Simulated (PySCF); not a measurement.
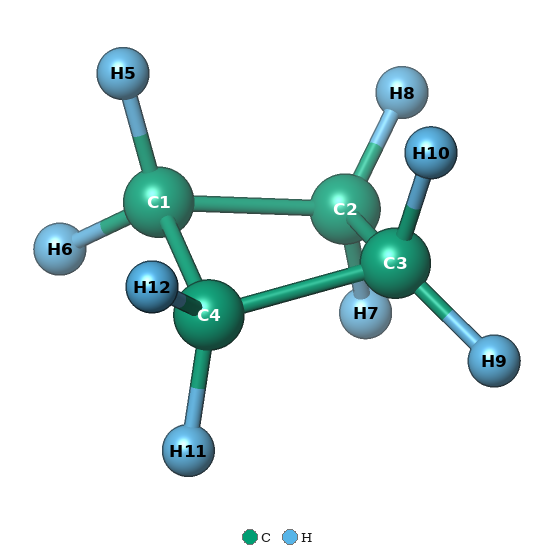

Atoms fade into the background with distance from the viewer. The computed structure is the end point of a PBE0-D3(BJ)/def2-SVP optimisation. No frequency run is at hand to confirm it as a minimum.

### How is the 4-membered ring C1–C2–C3–C4 puckered?

It is puckered (butterfly). The Cremer–Pople amplitude Q is 0.26 Å.

### Give the torsion angles round the ring, beginning with the bond from its second to its third atom.

19°, −19°, 19°, −19°.

The PBE0-D3(BJ)/def2-SVP geometry optimisation behind this (12 atoms in its input) took 30 s of wall time on one thread of Intel Xeon Platinum 8259CL, with a peak memory of 0.4 GiB. The host was shared with other jobs, which can slow a run.
